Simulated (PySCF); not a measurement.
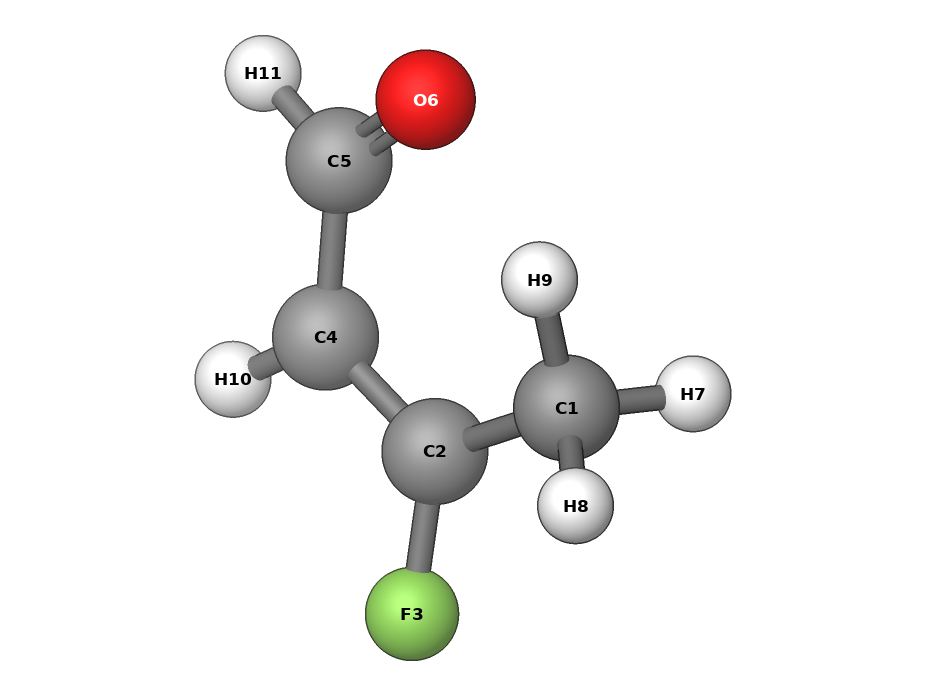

The species has charge +1 and is a spin doublet. Computed geometry: GFN2-xTB optimisation. No frequency run is at hand to confirm it as a minimum. Method: UKS B3LYP, pcH-1 on C F H O, non-relativistic (PySCF 2.14.0). Fermi-contact and spin-dipolar terms alone, no spin-orbit part.

Question: Which nucleus has the largest dipolar (anisotropic) hyperfine coupling?

Answer: 17O at O6: principal values −202.6, 97.2, 105.3 MHz.

List the isotropic and dipolar parts for the nuclei with the largest dipolar parts, one of each equivalent set.

```
atom  isotope  a_iso (MHz)   dipolar part (MHz)
  O6      17O        −40.4  −202.6, 97.2, 105.3
  F3      19F         38.0   −52.7, −43.4, 96.1
  C4      13C         56.9   −22.2, −20.3, 42.5
  H9       1H         67.7    −16.7, −5.6, 22.3
  C1      13C         16.8     −9.2, −8.0, 17.2
  C5      13C        −62.2      −16.8, 7.4, 9.5
 H10       1H        −14.8     −9.3, −3.5, 12.9
 H11       1H        285.4     −8.7, −3.4, 12.1
```

Timing: the PySCF run behind this (11 atoms in its input) took 34 s of wall time on one thread of Arm Neoverse V2, with a peak memory of 0.78 GiB. The host was shared with other jobs.
